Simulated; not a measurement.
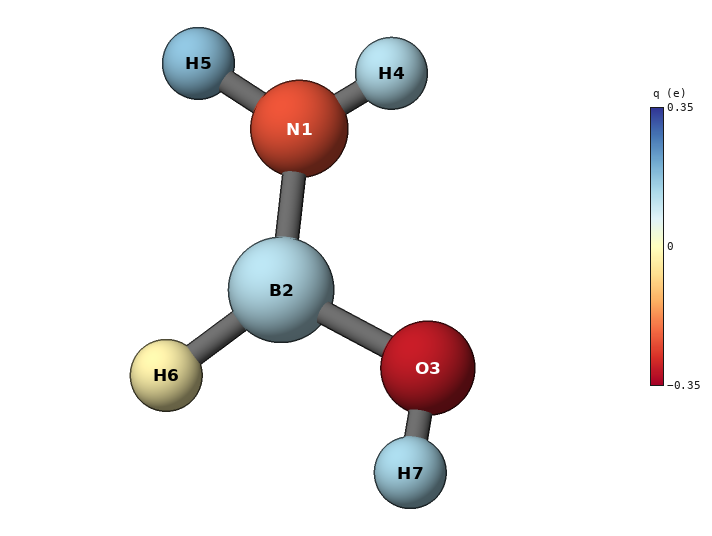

Atoms are coloured by their Mulliken charges. Geometry: atoms displaced at random (about 0.05 Å) from a stationary point of GFN2-xTB. Level of theory: RKS PBE-D4/def2-TZVPP.

**Which atom carries the highest charge (most positive or least negative)?**

H5 (0.18 e).

**And the lowest?**

O3 (−0.31 e).

Give the Mulliken charges atom by atom.

```tsv
atom	value (e)
N1	−0.24
B2	0.13
O3	−0.31
H4	0.13
H5	0.18
H6	−0.03
H7	0.14
```

Mulliken values depend strongly on the basis set and can even reverse the polarity of a bond.

Time and hardware: the PBE-D4/def2-TZVPP run behind this (7 atoms in its input) took 1 s of wall time on 4 threads (processor not recorded). The program was a development build.
